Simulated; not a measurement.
# Zn3CdS4: the cost of one run

Method: DFT PBE, scalar-relativistic, plane waves, PAW.

## Step 1: The structure to begin with

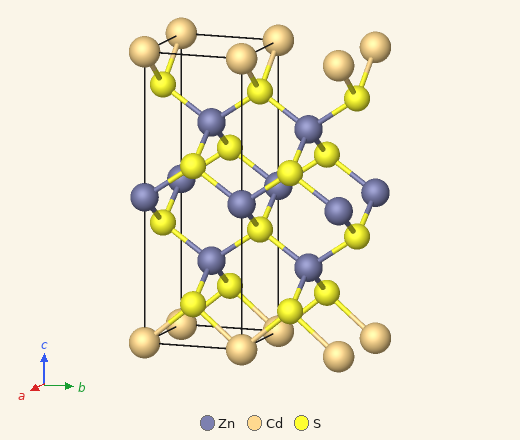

The starting structure, seen slightly off an axis (zinc blue, cadmium orange, sulfur yellow). 1×2×1 cells are drawn. Atoms on the faces are drawn again on the opposite ones.

As a file:

```
CELL_PARAMETERS angstrom
3.92143 0.00000 0.00000
0.00000 3.92143 0.00000
0.00000 0.00000 11.19598
ATOMIC_POSITIONS crystal
Zn 0.50000 0.50000 0.26219
Zn 0.00000 0.00000 0.50000
Zn 0.50000 0.50000 0.73781
Cd 0.00000 0.00000 0.00000
S 0.50000 0.00000 0.38115
S 0.00000 0.50000 0.61885
S 0.50000 0.00000 0.85585
S 0.00000 0.50000 0.14415
```

It is the end of an earlier relaxation with the same method, from a generated guess; it is a trial structure. At a tolerance of 0.02 Å it has space group P-4m2 (No. 115); it has 21.52 Å³/atom, an uncorrected energy of -0.77 eV/atom over the elements.

## Step 2: Bands, states and charges

input.yaml reads:

```yaml
crystal:
  lattice:
    - [3.921426, 0.0, 0.0]
    - [0.0, 3.921426, 0.0]
    - [0.0, 0.0, 11.1959751]
  atoms:
    - { symbol: Zn, position: [0.5, 0.5, 0.26219] }
    - { symbol: Zn, position: [0.0, 0.0, 0.5] }
    - { symbol: Zn, position: [0.5, 0.5, 0.73781] }
    - { symbol: Cd, position: [0.0, 0.0, 0.0] }
    - { symbol: S, position: [0.5, 0.0, 0.381151] }
    - { symbol: S, position: [0.0, 0.5, 0.618849] }
    - { symbol: S, position: [0.5, 0.0, 0.855851] }
    - { symbol: S, position: [0.0, 0.5, 0.144149] }
basis:
  ecutwfc: 420
kpoints:
  mp_grid: { grid: [8, 8, 4] }
  band_path:
    path:
      - [[0.0, 0.0, 0.0], [0.0, 0.5, 0.0], [0.5, 0.5, 0.0], [0.0, 0.0, 0.0], [0.0, 0.0, 0.5], [0.0, 0.5, 0.5], [0.5, 0.5, 0.5], [0.0, 0.0, 0.5]]
      - [[0.0, 0.5, 0.0], [0.0, 0.5, 0.5]]
      - [[0.5, 0.5, 0.0], [0.5, 0.5, 0.5]]
    npoints: 14
hamiltonian:
  xc: pbe
scf:
  occupations: { method: gaussian, width: 0.02 }
  n_extra_bands: 20
output:
  forces: true
  stress: true
  eigenvalues: true
  populations: true
  dos: { projected: true, de: 0.02, nscf_kmesh: { grid: [12, 12, 6] } }
  bader: true
  write_density: true
  write_potential: true
  elf: true
  volumetric_format: npy
```

Launch:

```sh
dft run input.yaml --threads 4 --pin off --max-ram 8192MiB --backend cpu --events-out ev --progress --plain --runs-dir out
```

Q: Estimate wall time and peak memory on 4 threads of Arm Neoverse V2, shared host.

About 70 s, with a peak of 1.1 GiB.
